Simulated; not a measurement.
# C2H9NSi: the cost of one run

Program: an electronic-structure code, Gaussian basis. Level of theory: PBE0-D4, def2-SVP first, then def2-TZVP. These are calculated values, not measurements.

114 further runs of the same task are left out: 114 set aside as unsound or not needed.

### Step 1. The starting structure

The guess: 13 atoms, charge 0, spin multiplicity 1.

Atoms are counted from 1 here; the program's logs count them from 0.

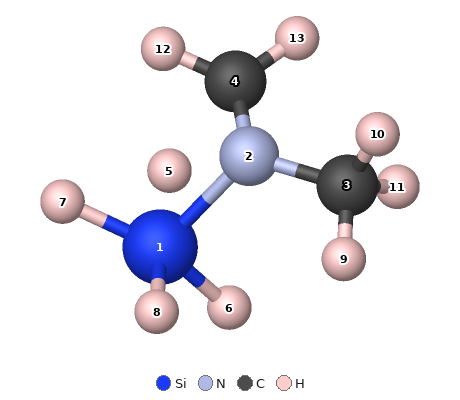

As it starts; silicon blue, nitrogen light blue, carbon dark grey, hydrogen pink; atoms are numbered from 1 in the order of the file.

Geometry (Å):

```
Si    0.57260    0.74260    1.16380
N     0.23750   -0.35760   -0.27560
C    -0.79400   -1.34760   -0.21480
C     0.28820    0.47050   -1.26610
H     0.01350    2.05460   -0.00120
H    -0.80570    0.91160    1.62550
H     1.91810    1.27650    0.94150
H     0.96930   -0.34850    2.12750
H    -0.81420   -1.75690    0.79120
H    -0.57660   -2.15480   -0.91890
H    -1.77670   -0.93490   -0.45820
H     1.19500    1.01960   -1.43160
H    -0.42710    0.42500   -2.08300
```

Distances that are to change: Si1–H5 1.84 Å, Si1–N2 1.84 Å, C4–H5 2.05 Å.

### Step 2. Constrained relaxation of the guess

hold/in.yaml

```yaml
crystal:
  periodic: [false, false, false]
  atoms:
    - {symbol: Si, position_ang: [0.572600, 0.742600, 1.163800]}
    - {symbol: N, position_ang: [0.237500, -0.357600, -0.275600]}
    - {symbol: C, position_ang: [-0.794000, -1.347600, -0.214800]}
    - {symbol: C, position_ang: [0.288200, 0.470500, -1.266100]}
    - {symbol: H, position_ang: [0.013500, 2.054600, -0.001200]}
    - {symbol: H, position_ang: [-0.805700, 0.911600, 1.625500]}
    - {symbol: H, position_ang: [1.918100, 1.276500, 0.941500]}
    - {symbol: H, position_ang: [0.969300, -0.348500, 2.127500]}
    - {symbol: H, position_ang: [-0.814200, -1.756900, 0.791200]}
    - {symbol: H, position_ang: [-0.576600, -2.154800, -0.918900]}
    - {symbol: H, position_ang: [-1.776700, -0.934900, -0.458200]}
    - {symbol: H, position_ang: [1.195000, 1.019600, -1.431600]}
    - {symbol: H, position_ang: [-0.427100, 0.425000, -2.083000]}
basis:
  gaussian: {orbitals: def2-SVP}
hamiltonian: {xc: pbe0, dispersion: d4}
relax: {f_tol: 0.04, max_steps: 150, escape_saddle: false, constraints: [{distance: [0, 4]}, {distance: [0, 1]}, {distance: [3, 4]}]}
```

Launch:

```bash
$ dft run in.yaml --threads 4 --pin off --events-out ev --progress --plain --max-ram 9574MiB
```

**Question.** How long does this run take on 4 threads of Arm Neoverse V1, shared host?

About 14 s.
